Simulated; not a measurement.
# PdAuC4N4: a trial structure relaxed, part 2 of 4

The task: take a trial cell of PdAuC4N4 to zero force and stress.

DFT PBE, scalar-relativistic, plane waves, PAW.

**4. Rough relaxation on the coarse mesh**

input.yaml reads:

```yaml
crystal:
  lattice:
    - [5.90860265, 0.0, 0.0]
    - [0.0, 5.90860265, 0.0]
    - [0.0, 0.0, 5.90860265]
  atoms:
    - { symbol: Pd, position: [0.5, 0.5, 0.5], spin: 1.0 }
    - { symbol: C, position: [0.18731679, 0.18731679, 0.18731679] }
    - { symbol: C, position: [0.18731679, 0.81268321, 0.81268321] }
    - { symbol: C, position: [0.81268321, 0.18731679, 0.81268321] }
    - { symbol: C, position: [0.81268321, 0.81268321, 0.18731679] }
    - { symbol: Au, position: [0.0, 0.0, 0.0], spin: 1.0 }
    - { symbol: "N", position: [0.30164159, 0.30164159, 0.30164159] }
    - { symbol: "N", position: [0.30164159, 0.69835841, 0.69835841] }
    - { symbol: "N", position: [0.69835841, 0.30164159, 0.69835841] }
    - { symbol: "N", position: [0.69835841, 0.69835841, 0.30164159] }
basis:
  ecutwfc: 420
kpoints:
  mp_grid: { grid: [4, 4, 4] }
hamiltonian:
  xc: pbe
scf:
  occupations: { method: gaussian, width: 0.1 }
  lower_state_search: "off"
output:
  forces: true
  stress: true
  eigenvalues: true
  populations: true
magnetization:
  spin_polarized: true
relax:
  adjacent_minimum: "off"
  f_tol: 0.04
  max_steps: 70
  cell: { stress_tol: 0.4 }
```

Command:

```sh
dft run input.yaml --threads 1 --pin off --max-ram 2560MiB --backend cpu --events-out ev --progress --plain --runs-dir out
```

Standard output:

```text
Warning: RAYON_NUM_THREADS=1 ignored (pool sized by the plan → 1); use --threads N
Engine: dft, x86_64-unknown-linux-gnu
Pseudopotentials: kind: paw
Pseudopotential: Pd, paw, valence charge 18, recommended cutoff 420 eV (normal), Pd.paw
Pseudopotential: C, paw, valence charge 4, recommended cutoff 420 eV (normal), C.paw
Pseudopotential: Au, paw, valence charge 19, recommended cutoff 420 eV (normal), Au.paw
Pseudopotential: N, paw, valence charge 5, recommended cutoff 420 eV (normal), N.paw
Functional definition: PBE
  parameter kappa = 0.804
  parameter beta = 0.06672455060314922
  exchange = pbe_x(kappa = kappa, mu = beta*pi^2/3)
  correlation = pbe_c(beta = beta)
Crystal: 10 atoms, lattice volume = 206.279 Å³
Basis set: ecut = 420 eV, 3959 PW (Γ), exchange–correlation on 80×80×80 points (8 copies of the dense FFT grid, shifted against one another)
Bands: 48, of which v1, the nominal top of the filled ones, is band 37 counted from 1 (36 counted from 0)
Symmetry: 24 space group operations
Space group: P-43m (ITA 215), of the structure as read, at distance tolerance 5.9e-5 Å
Magnetic group: BNS 215.70 (UNI 1572), of the structure as read, at distance tolerance 5.9e-5 Å
k-points: 10 of 64 (time reversal used)
Non-local potential: Pd, projectors of the file, l = 0: 2, l = 1: 2, l = 2: 2, l = 3: 1
Non-local potential: C, projectors of the file, l = 0: 2, l = 1: 2, l = 2: 1
Non-local potential: Au, projectors of the file, l = 0: 3, l = 1: 2, l = 2: 2, l = 3: 1
Non-local potential: N, projectors of the file, l = 0: 2, l = 1: 2, l = 2: 1
PAW form: soft (Blöchl's): semilocal exchange-correlation on the pseudo side does not see the compensation charge
PAW one-centre angular grid: Pd, 590 points (default); XC on 64 Gauss nodes
PAW one-centre angular grid: C, 110 points (default); XC on 64 Gauss nodes
PAW one-centre angular grid: Au, 590 points (default); XC on 64 Gauss nodes
PAW one-centre angular grid: N, 110 points (default); XC on 64 Gauss nodes
Initial density: superposition of atomic densities (chi_scale 0.1, normalization cell, long waves kept (reshape's long-wave potential 0.19 eV rms))
Starting moments: Σ|m| = 2 μB on 2 of 10 sites
Initial wavefunctions: pseudopotential atomic-orbital guess
Functional: x = pbe(κ = 0.804, μ = 0.2195149727645171), c = pbe(β = 0.06672455060314922)
SCF iter   1: F=—  HF=-22668.774510 eV  |F-HF|=—  |Δ(HF+E_count)|=         —  Δρ=9.22e-2 (↑9.22e-2 ↓7.78e-2)  dr2=1.03e2  dr2_m=2.68e-1  M=1.819 μB ∫|m|=1.830 μB  β_m=0.30  ethr=3.10e-3  ⟨swp⟩=6.0  Hψ=3841  notcnv=0
preconditioner: auto → none  [metal: Δε(μ)=0.030 eV  Ē_g=11.434 eV  σ=0.100 eV  W_gap=0.17  n_scr=32 (ndim 8)  ℏωp=19.5 eV  f_vac=0.285  D(μ)=9.80/eV (n_scr^D=80)  sad-step TF]
SCF iter   2: F=—  HF=-22655.253231 eV  |F-HF|=—  |Δ(HF+E_count)|=    1.35e1  Δρ=4.96e-2 (↑3.69e-2 ↓4.96e-2)  dr2=1.52e1  dr2_m=7.68e-1  M=2.497 μB ∫|m|=2.497 μB  β_m=0.30  ethr=3.10e-3  ⟨swp⟩=4.0  Hψ=2430  notcnv=0  defer=32
SCF iter   3: F=—  HF=-22657.369801 eV  |F-HF|=—  |Δ(HF+E_count)|=    2.12e0  Δρ=6.51e-2 (↑3.10e-2 ↓6.51e-2)  dr2=4.14e1  dr2_m=8.05e-1  M=1.916 μB ∫|m|=1.919 μB  β_m=0.30  ethr=3.10e-3  ⟨swp⟩=3.9  Hψ=2443  notcnv=0  defer=29
SCF iter   4: F=—  HF=-22652.391789 eV  |F-HF|=—  |Δ(HF+E_count)|=    4.98e0  Δρ=1.93e-2 (↑1.71e-2 ↓1.93e-2)  dr2=2.27e0  dr2_m=1.78e-1  M=1.310 μB ∫|m|=1.310 μB  β_m=0.30  ethr=3.10e-3  ⟨swp⟩=3.0  Hψ=2109  notcnv=0  defer=32
SCF iter   5: F=—  HF=-22652.316857 eV  |F-HF|=—  |Δ(HF+E_count)|=   7.49e-2  Δρ=2.60e-2 (↑8.20e-3 ↓2.60e-2)  dr2=2.76e0  dr2_m=3.06e-1  M=1.983 μB ∫|m|=1.984 μB  β_m=0.30  ethr=3.10e-3  ⟨swp⟩=3.1  Hψ=1857  notcnv=0  defer=32
SCF iter   6: F=—  HF=-22652.139208 eV  |F-HF|=—  |Δ(HF+E_count)|=   1.78e-1  Δρ=8.66e-3 (↑4.00e-3 ↓8.66e-3)  dr2=1.37e-1  dr2_m=6.08e-2  M=1.667 μB ∫|m|=1.668 μB  β_m=0.30  ethr=3.10e-3  ⟨swp⟩=2.0  Hψ=1134  notcnv=0  defer=32
SCF iter   7: F=—  HF=-22652.142590 eV  |F-HF|=—  |Δ(HF+E_count)|=   3.38e-3  Δρ=4.16e-3 (↑4.16e-3 ↓4.08e-3)  dr2=8.47e-3  dr2_m=2.94e-2  M=1.610 μB ∫|m|=1.611 μB  β_m=0.30  ethr=1.88e-4  ⟨swp⟩=2.8  Hψ=1885  notcnv=0  defer=32
Mixer restart at iter 7: flushing history
spin-set hold released at iteration 7 (site moments contracting): the magnetisation degrees of freedom join the quasi-Newton model from the next iteration; the mixer history was flushed
SCF iter   8: F=—  HF=-22652.151871 eV  |F-HF|=—  |Δ(HF+E_count)|=   9.28e-3  Δρ=5.40e-3 (↑2.53e-3 ↓5.40e-3)  dr2=7.61e-2  dr2_m=2.58e-2  M=1.739 μB ∫|m|=1.740 μB  β_m=0.30  ethr=1.16e-5  ⟨swp⟩=2.1  Hψ=1400  notcnv=0  defer=32
SCF iter   9: F=—  HF=-22652.203049 eV  |F-HF|=—  |Δ(HF+E_count)|=   5.12e-2  Δρ=1.01e-2 (↑5.00e-3 ↓1.01e-2)  dr2=8.89e-1  dr2_m=4.01e-2  M=1.360 μB ∫|m|=1.362 μB  β_m=0.02  ethr=1.16e-5  ⟨swp⟩=2.9  Hψ=1992  notcnv=0  defer=32  recentre
SCF iter  10: F=—  HF=-22652.148752 eV  |F-HF|=—  |Δ(HF+E_count)|=   5.43e-2  Δρ=3.02e-3 (↑2.81e-3 ↓3.02e-3)  dr2=1.67e-3  dr2_m=1.52e-2  M=1.644 μB ∫|m|=1.645 μB  β_m=0.02  ethr=1.16e-5  ⟨swp⟩=2.0  Hψ=1772  notcnv=0  defer=32
SCF iter  11: F=—  HF=-22652.150910 eV  |F-HF|=—  |Δ(HF+E_count)|=   2.16e-3  Δρ=2.40e-3 (↑2.38e-3 ↓2.40e-3)  dr2=9.29e-4  dr2_m=1.03e-2  M=1.641 μB ∫|m|=1.642 μB  β_m=0.08  ethr=2.29e-6  ⟨swp⟩=1.1  Hψ=954  notcnv=0  defer=32
SCF iter  12: F=—  HF=-22652.155553 eV  |F-HF|=—  |Δ(HF+E_count)|=   4.64e-3  Δρ=9.46e-4 (↑9.46e-4 ↓8.98e-4)  dr2=2.02e-4  dr2_m=1.57e-3  M=1.663 μB ∫|m|=1.665 μB  β_m=0.10  ethr=1.27e-6  ⟨swp⟩=2.0  Hψ=1670  notcnv=0  defer=32
SCF iter  13: F=—  HF=-22652.156404 eV  |F-HF|=—  |Δ(HF+E_count)|=   8.51e-4  Δρ=6.42e-4 (↑6.42e-4 ↓6.37e-4)  dr2=1.59e-4  dr2_m=7.32e-4  M=1.683 μB ∫|m|=1.685 μB  β_m=0.26  ethr=2.77e-7  ⟨swp⟩=2.0  Hψ=1673  notcnv=0  defer=32
SCF iter  14: F=—  HF=-22652.156683 eV  |F-HF|=—  |Δ(HF+E_count)|=   2.78e-4  Δρ=8.68e-4 (↑6.07e-4 ↓8.68e-4)  dr2=6.09e-4  dr2_m=1.00e-3  M=1.724 μB ∫|m|=1.726 μB  β_m=0.58  ethr=2.18e-7  ⟨swp⟩=2.0  Hψ=1540  notcnv=0  defer=32
SCF iter  15: F=—  HF=-22652.157740 eV  |F-HF|=—  |Δ(HF+E_count)|=   1.06e-3  Δρ=1.15e-3 (↑6.27e-4 ↓1.15e-3)  dr2=3.20e-3  dr2_m=1.23e-3  M=1.851 μB ∫|m|=1.853 μB  β_m=0.22  ethr=2.18e-7  ⟨swp⟩=2.4  Hψ=1662  notcnv=0  defer=32  recentre
SCF iter  16: F=—  HF=-22652.157280 eV  |F-HF|=—  |Δ(HF+E_count)|=   4.61e-4  Δρ=4.90e-4 (↑4.90e-4 ↓4.18e-4)  dr2=1.31e-4  dr2_m=3.76e-4  M=1.786 μB ∫|m|=1.788 μB  β_m=0.15  ethr=2.18e-7  ⟨swp⟩=2.0  Hψ=1650  notcnv=0  defer=32
SCF iter  17: F=—  HF=-22652.157971 eV  |F-HF|=—  |Δ(HF+E_count)|=   6.92e-4  Δρ=3.82e-4 (↑3.59e-4 ↓3.82e-4)  dr2=2.13e-5  dr2_m=2.56e-4  M=1.898 μB ∫|m|=1.900 μB  β_m=0.40  ethr=1.79e-7  ⟨swp⟩=2.2  Hψ=1658  notcnv=0  defer=32
SCF iter  18: F=—  HF=-22652.158257 eV  |F-HF|=—  |Δ(HF+E_count)|=   2.86e-4  Δρ=3.46e-4 (↑3.46e-4 ↓1.63e-4)  dr2=1.71e-4  dr2_m=1.13e-4  M=2.138 μB ∫|m|=2.141 μB  β_m=0.43  ethr=2.92e-8  ⟨swp⟩=4.0  Hψ=2670  notcnv=0  defer=32
SCF iter  19: F=—  HF=-22652.158465 eV  |F-HF|=—  |Δ(HF+E_count)|=   2.08e-4  Δρ=5.88e-5 (↑4.74e-5 ↓5.88e-5)  dr2=4.11e-6  dr2_m=4.32e-6  M=2.050 μB ∫|m|=2.053 μB  β_m=0.48  ethr=2.92e-8  ⟨swp⟩=3.0  Hψ=2219  notcnv=0  defer=32
SCF iter  20: F=—  HF=-22652.158492 eV  |F-HF|=—  |Δ(HF+E_count)|=   2.73e-5  Δρ=5.75e-5 (↑5.75e-5 ↓4.28e-5)  dr2=2.17e-6  dr2_m=4.57e-6  M=2.030 μB ∫|m|=2.033 μB  β_m=0.66  ethr=5.63e-9  ⟨swp⟩=2.5  Hψ=1845  notcnv=0  defer=32
SCF iter  21: F=—  HF=-22652.158504 eV  |F-HF|=—  |Δ(HF+E_count)|=   1.21e-5  Δρ=1.32e-5 (↑1.19e-5 ↓1.32e-5)  dr2=7.14e-8  dr2_m=2.87e-7  M=2.056 μB ∫|m|=2.058 μB  β_m=0.66  ethr=1.37e-10  ⟨swp⟩=12.5  Hψ=5855  notcnv=0
iter 22 did not close the SCF: its close was put off for a magnetic moment that had not settled (scf_convergence_deferred on its scf_iter line)
SCF iter  22: F=-22652.158504 eV  HF=-22652.158504 eV  |F-HF|=7.93e-9  |Δ(HF+E_count)|=   2.00e-7  Δρ=5.36e-6 (↑5.36e-6 ↓4.84e-6)  dr2=9.50e-9  dr2_m=4.79e-8  M=2.055 μB ∫|m|=2.057 μB  β_m=0.66  ethr=9.77e-11  ⟨swp⟩=4.2  Hψ=2998  notcnv=0
iter 23 did not close the SCF: its close was put off for a magnetic moment that had not settled (scf_convergence_deferred on its scf_iter line)
SCF iter  23: F=-22652.158504 eV  HF=-22652.158504 eV  |F-HF|=3.28e-8  |Δ(HF+E_count)|=   4.83e-8  Δρ=2.43e-6 (↑2.43e-6 ↓1.32e-6)  dr2=3.64e-8  dr2_m=4.34e-9  M=2.052 μB ∫|m|=2.055 μB  β_m=0.54  ethr=1.30e-11  ⟨swp⟩=2.4  Hψ=3521  notcnv=0
SCF iter  24: F=-22652.158504 eV  HF=-22652.158504 eV  |F-HF|=2.11e-9  |Δ(HF+E_count)|=   1.10e-8  Δρ=1.33e-6 (↑1.33e-6 ↓8.43e-7)  dr2=3.07e-9  dr2_m=2.06e-9  M=2.053 μB ∫|m|=2.055 μB  ethr=1.30e-11  ⟨swp⟩=2.0  Hψ=2830  notcnv=0
SCF 1 converged in 24 iterations: F = -22652.158504 eV  dr2 = 3.07e-9
relax step   1: F+E_penalty+E_count = -22652.15850441 eV  Δ(F+E_penalty+E_count) = +0.000e0 eV  max|allowed force component| = 1.130e0 eV/Å  Δτ_max = 0.0000 Å  P = +7.501 GPa  Ω = 206.279 Å³  (24 SCF iters, dr2 threshold 1.00e-7 eV, accepted)
[... from here on, the SCF cycles and remarks between the steps are left out ...]
relax step   2: F+E_penalty+E_count = -22652.85193417 eV  Δ(F+E_penalty+E_count) = -6.934e-1 eV  max|allowed force component| = 5.400e-1 eV/Å  Δτ_max = 0.0532 Å  P = +1.874 GPa  Ω = 220.667 Å³  energy of the carried Pulay correction = -2.550e-2 eV  (16 SCF iters, dr2 threshold 1.00e-6 eV, accepted)
relax step   3: F+E_penalty+E_count = -22652.93652097 eV  Δ(F+E_penalty+E_count) = -8.459e-2 eV  max|allowed force component| = 1.523e-1 eV/Å  Δτ_max = 0.0227 Å  P = +0.459 GPa  Ω = 227.322 Å³  energy of the carried Pulay correction = -3.673e-2 eV  (14 SCF iters, dr2 threshold 1.00e-6 eV, accepted)
relax step   4: F+E_penalty+E_count = -22652.94097486 eV  Δ(F+E_penalty+E_count) = -4.454e-3 eV  max|allowed force component| = 1.001e-2 eV/Å  Δτ_max = 0.0088 Å  P = +0.062 GPa  Ω = 229.651 Å³  energy of the carried Pulay correction = -4.057e-2 eV  (10 SCF iters, dr2 threshold 1.00e-6 eV, accepted)
relax step   5: F+E_penalty+E_count = -22653.00890320 eV  Δ(F+E_penalty+E_count) = -6.793e-2 eV  max|allowed force component| = 1.266e-2 eV/Å  Δτ_max = 0.0000 Å  P = +0.456 GPa  Ω = 229.651 Å³  stress off target by 4.56e-1 GPa  SCF on the basis re-selected at this cell (its energy is not comparable with the rows above)  (10 SCF iters)
relax step   6: F+E_penalty+E_count = -22653.00737504 eV  Δ(F+E_penalty+E_count) = +1.528e-3 eV  max|allowed force component| = 1.022e-1 eV/Å  Δτ_max = 0.0018 Å  P = -0.200 GPa  Ω = 232.204 Å³  energy of the carried Pulay correction = -4.318e-3 eV  (10 SCF iters, dr2 threshold 5.19e-7 eV, accepted)
relax step   7: F+E_penalty+E_count = -22653.00838252 eV  Δ(F+E_penalty+E_count) = -1.007e-3 eV  max|allowed force component| = 5.582e-3 eV/Å  Δτ_max = 0.0009 Å  P = -0.005 GPa  Ω = 231.978 Å³  energy of the carried Pulay correction = -3.925e-3 eV  (9 SCF iters, dr2 threshold 6.53e-7 eV, accepted)
relax step   8: F+E_penalty+E_count = -22653.01229145 eV  Δ(F+E_penalty+E_count) = -3.909e-3 eV  max|allowed force component| = 5.783e-3 eV/Å  Δτ_max = 0.0000 Å  P = +0.003 GPa  Ω = 231.978 Å³  stress off target by 2.51e-3 GPa  SCF on the basis re-selected at this cell (its energy is not comparable with the rows above)  (7 SCF iters)
basis re-selected at this cell: Δ(F+E_penalty+E_count) = -3.909e-3 eV, ΔP = +0.007 GPa vs the last step (what re-selecting the basis moved, of the pressure what is left beyond the Pulay correction that the steps carried, after the strain that the cell walked since its last selection, with what the two solves' SCF thresholds leave and, on support functions, any second-order correction that the steps lacked; it is no measure of the basis error at this ecutwfc). This SCF's stress stands 2.51e-3 GPa from its target on what of the cell is left free (relax.cell.stress_tol is 4.00e-1 GPa) and its largest allowed force component is 5.78e-3 eV/Å (relax.f_tol is 4.00e-2 eV/Å): within both
SCF converged after 7 iterations
Magnetization: 2.6129 μB (37.8065 up, 35.1935 down)
Absolute magnetization: 2.6146 μB (∫|ρ↑−ρ↓|, with the PAW one-centre terms)
Spin contamination: 0.0185 ħ² per cell (⟨S²⟩ above its minimum at these occupations)
Per-site moments (μB) at R_I (Å): [(1.074669423174199, 0.8507164755100801), (0.031009897165768352, 0.4844924262172631), (0.031009897165768383, 0.4844924262172631), (0.03100989716576836, 0.4844924262172631), (0.031009897165768366, 0.4844924262172631), (0.19051670996332973, 0.8598026281184022), (0.06163308343366428, 0.4844924262172631), (0.06163308343366433, 0.4844924262172631), (0.06163308343366433, 0.4844924262172631), (0.06163308343366436, 0.4844924262172631)]
Free energy (F): -22653.012291 eV
Harris-Foulkes:  -22653.012291 eV  (|F-HF|=9.34e-9)
Internal energy: -22652.979771 eV  (E = F + TS)
E sigma→0 (E₀):  -22652.996031 eV
Entropy (-TS):   -0.032520 eV (-3.252 meV/atom)
Fermi energy:    0.506165 eV
--- Per-component energies (eV) ---
  E_band       = -1301.049211
  E_kinetic    = 1954.090799
  E_local      = -10278.627001  (includes V_loc(G=0)·N_el)
  E_nonlocal   = 592.244853
  E_hartree    = 4110.465756
  E_xc         = -809.642796
  E_vxc        = -1003.058748  (∫ρ·V_xc dr)
  E_paw        = -14358.854367  (= ΣΔE_a)
  E_vpaw       = -786.635030  (= ΣTr[D̂ρ^β])
  E_aug_tail   = 0.001957  (compensation charges beyond the density's cutoff)
  E_ewald      = -3862.658973
  E_smearing   = -0.032520  (= −TS)
  E_closure    = -0.000000  (closes the sum)
  Σ components = -22653.012291   (vs F -22653.012291, Δ=0.00e0)
--- Forces (eV/Å), atoms counted from 1 ---
  atom   1  Pd     0.00000000     0.00000000    -0.00000000
  atom   2  C      0.00480591     0.00480591     0.00480591
  atom   3  C      0.00480591    -0.00480591    -0.00480591
  atom   4  C     -0.00480591     0.00480591    -0.00480591
  atom   5  C     -0.00480591    -0.00480591     0.00480591
  atom   6  Au     0.00000000     0.00000000    -0.00000000
  atom   7  N     -0.00578255    -0.00578255    -0.00578255
  atom   8  N     -0.00578255     0.00578255     0.00578255
  atom   9  N      0.00578255    -0.00578255     0.00578255
  atom  10  N      0.00578255     0.00578255    -0.00578255
  max |Σ_I F_I| component: 1.73e-17 eV/Å
--- Stress (GPa, compression-positive) ---
        0.002512       0.000000       0.000000
       -0.000000       0.002512      -0.000000
        0.000000      -0.000000       0.002512
  P = ⅓ Tr σ = 0.0025 GPa (0.025 kbar)
--- Band table (eV; the first three rows and the last of 20) ---
  k-point 0 ↑: bands = ["-104.7407", "-84.7556", "-56.1587", "-56.1587", "-56.1587", "-50.4642", "-50.4642", "-50.4642", "-16.5398", "-16.4575", "-16.4575", "-16.4575", "-7.2507", "-6.7623", "-6.7623", "-6.7623", "-5.2930", "-5.1337", "-5.1337", "-5.1337", "-3.9650", "-3.9650", "-2.8897", "-2.8897", "-2.8897", "-2.8157", "-2.8157", "-2.3928", "-2.3928", "-2.3928", "-0.9808", "-0.9808", "-0.4592", "-0.4592", "-0.4592", "-0.1289", "-0.1289", "-0.1289", "5.5027", "5.5027", "5.5027", "6.0865", "6.1550", "6.1550", "6.1993", "6.1993", "6.1993", "8.1540"]
[... 3 lines left out ...]
--- Relaxed structure (6 steps of the walk, 6 accepted, 2 SCFs on fresh bases) ---
  F+E_penalty+E_count = -22653.01229145 eV   max|allowed force component| = 5.783e-3 eV/Å   (the final SCF, on the basis selected at the relaxed cell)
  cell:  # Å, volume = 231.9779 Å³
    - [6.144438776391629, -9.180266068245824e-33, 1.8169318394965566e-32]
    - [-2.5679065925163143e-34, 6.144438776391629, -2.5165484600452204e-32]
    - [1.092864942811708e-33, -3.100747209641128e-32, 6.144438776391629]
  atoms:
    - { symbol: Pd, position: [0.5, 0.5, 0.5] }
    - { symbol: C, position: [0.19585378400696252, 0.19585378400696252, 0.19585378400696252] }
    - { symbol: C, position: [0.19585378400696252, 0.8041462159930374, 0.8041462159930374] }
    - { symbol: C, position: [0.8041462159930374, 0.19585378400696252, 0.8041462159930374] }
    - { symbol: C, position: [0.8041462159930374, 0.8041462159930374, 0.19585378400696252] }
    - { symbol: Au, position: [4.358018828111428e-20, 1.201895718910816e-19, -2.890054591274052e-20] }
    - { symbol: N, position: [0.30621594375637184, 0.30621594375637184, 0.30621594375637184] }
    - { symbol: N, position: [0.30621594375637184, 0.693784056243628, 0.693784056243628] }
    - { symbol: N, position: [0.693784056243628, 0.30621594375637184, 0.693784056243628] }
    - { symbol: N, position: [0.693784056243628, 0.693784056243628, 0.30621594375637184] }
--- Löwdin populations: 10 sites ---
  site symbol       q [e]    m [muB]
     0     Pd     16.4652     1.1890
     1      C      4.1279     0.0995
     2      C      4.1279     0.0995
     3      C      4.1279     0.0995
     4      C      4.1279     0.0995
     5     Au     17.8526     0.2233
     6      N      5.3396     0.1691
     7      N      5.3396     0.1691
     8      N      5.3396     0.1691
     9      N      5.3396     0.1691
  spilling = 0.011126 (of n_electrons = 73.000000)
```

Run time: 2.2 min. Hardware: 1 thread of Intel Xeon Platinum 8488C (Sapphire Rapids), shared host; peak memory 0.61 GiB.

Step by step:

```csv
step,energy from step 1 (eV/cell),largest force component (eV/Å),pressure (GPa),volume (Å³)
1,0.0000,1.1297,7.50,206.28
2,-0.6934,0.5400,1.87,220.67
3,-0.7780,0.1523,0.46,227.32
4,-0.7825,0.0100,0.06,229.65
5,-0.8504,0.0127,0.46,229.65
6,-0.8489,0.1022,-0.20,232.20
7,-0.8499,0.0056,0.00,231.98
8,-0.8538,0.0058,0.00,231.98
```

Step 1 is the start. Steps 5, 8 each repeat the geometry before them on a plane-wave basis chosen anew, so the energy can jump there without any move.

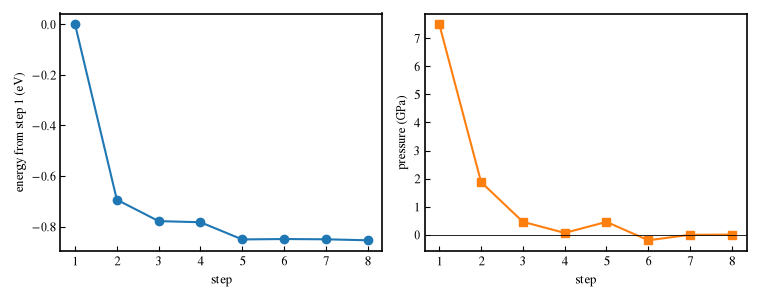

Energy and pressure along the relaxation.

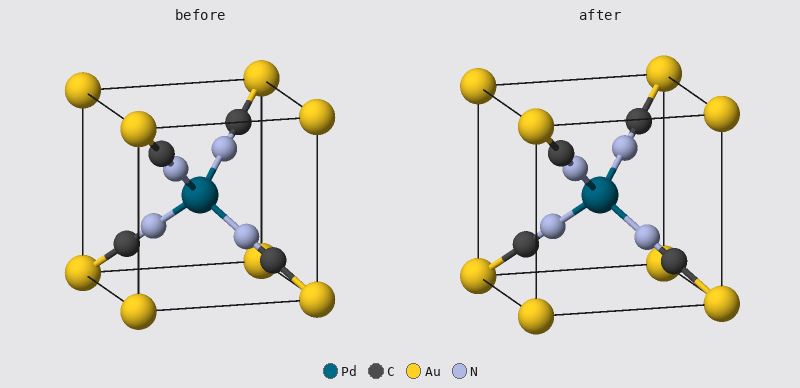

The structure before (left) and after (right) the relaxation, drawn at the same scale.

|  | before | after | change |
| --- | --- | --- | --- |
| a (Å) | 5.909 | 6.144 | +4.0 % |
| b (Å) | 5.909 | 6.144 | +4.0 % |
| c (Å) | 5.909 | 6.144 | +4.0 % |
| volume (Å³/atom) | 20.63 | 23.20 | +12.5 % |
| shortest distance (Å) | 1.170 | 1.175 | +0.4 % |
| space group (0.01 Å) | P-43m | P-43m | same |

Forces and stress were held to the start's 24 operations: a distortion of lower symmetry was not tested.

Site by site:

```csv
atom,moment in the atom's sphere (μB),Löwdin electrons
Pd1,1.07,16.47
C2,0.03,4.13
C3,0.03,4.13
C4,0.03,4.13
C5,0.03,4.13
Au6,0.19,17.85
N7,0.06,5.34
N8,0.06,5.34
N9,0.06,5.34
N10,0.06,5.34
```

The Löwdin counts miss 0.81 of the 73 electrons, which the atomic orbitals do not span, so they are no charges.

[end of part 2 of 4]
